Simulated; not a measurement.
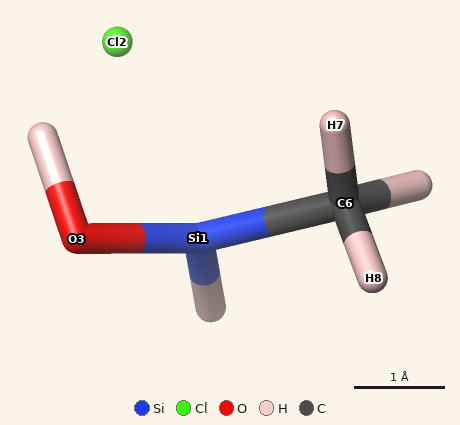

This is the input geometry for a constrained relaxation of CH₅ClOSi. Style: stick. Shown at a tilt.

The reaction that was planned forms Cl2–H4 and breaks Si1–Cl2, O3–H4 (atoms numbered from 1 in input order).

Theory: RKS PBE0-D4/def2-SVP.

The input:
```yaml
crystal:
  periodic: [false, false, false]
  atoms:
    - {symbol: Si, position_ang: [-0.579500, 0.348800, -0.264400]}
    - {symbol: Cl, position_ang: [0.074300, -1.161300, -2.133500]}
    - {symbol: O, position_ang: [0.049600, 1.419900, -1.229800]}
    - {symbol: H, position_ang: [0.343000, 0.573300, -2.132000]}
    - {symbol: H, position_ang: [-2.020800, 0.181100, -0.179600]}
    - {symbol: C, position_ang: [0.378900, -0.251300, 1.249600]}
    - {symbol: H, position_ang: [1.408500, -0.478000, 0.983000]}
    - {symbol: H, position_ang: [0.402600, 0.513600, 2.021600]}
    - {symbol: H, position_ang: [-0.056600, -1.146100, 1.685100]}
basis:
  gaussian: {orbitals: def2-SVP}
hamiltonian: {xc: pbe0, dispersion: d4}
relax: {f_tol: 0.08, max_steps: 120, escape_saddle: false, constraints: [{distance: [1, 3]}, {distance: [0, 1]}, {distance: [2, 3]}]}
```

**What does the optimiser find from here?**

H4 moves most after the best rigid fit: 0.083 Å. Largest moves by element: H 0.083 Å, O 0.055 Å, Si 0.049 Å, Cl 0.036 Å, C 0.023 Å. Among the contacts that change: Si1–O3 1.573 → 1.618 Å, Si1–C6 1.890 → 1.845 Å, Si1–H5 1.453 → 1.486 Å, C6–H7 1.087 → 1.100 Å. Among the angles between lasting bonds that change: Si1–O3–H4 94.3° → 86.9°, O3–Si1–H5 120.7° → 118.6°. The optimiser took 4 steps. The run took of the order of 21 core-seconds on a shared host.

Final geometry:

```xyz
9

Si   -0.5416    0.3185   -0.2634
Cl    0.0728   -1.1967   -2.1417
O     0.0786    1.4655   -1.2220
H     0.3110    0.5406   -2.0631
H    -2.0189    0.2105   -0.1493
C     0.3820   -0.2561    1.2271
H     1.4347   -0.4420    0.9693
H     0.3456    0.5314    1.9992
H    -0.0641   -1.1717    1.6438
```

After the run, drawn alike:

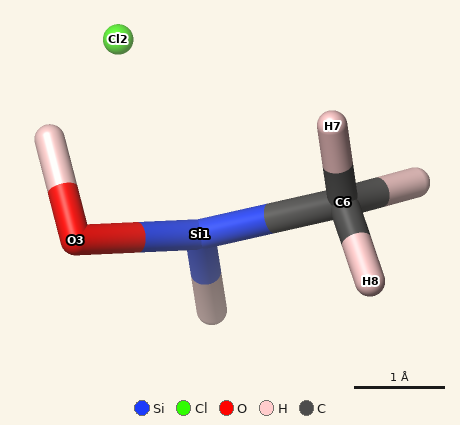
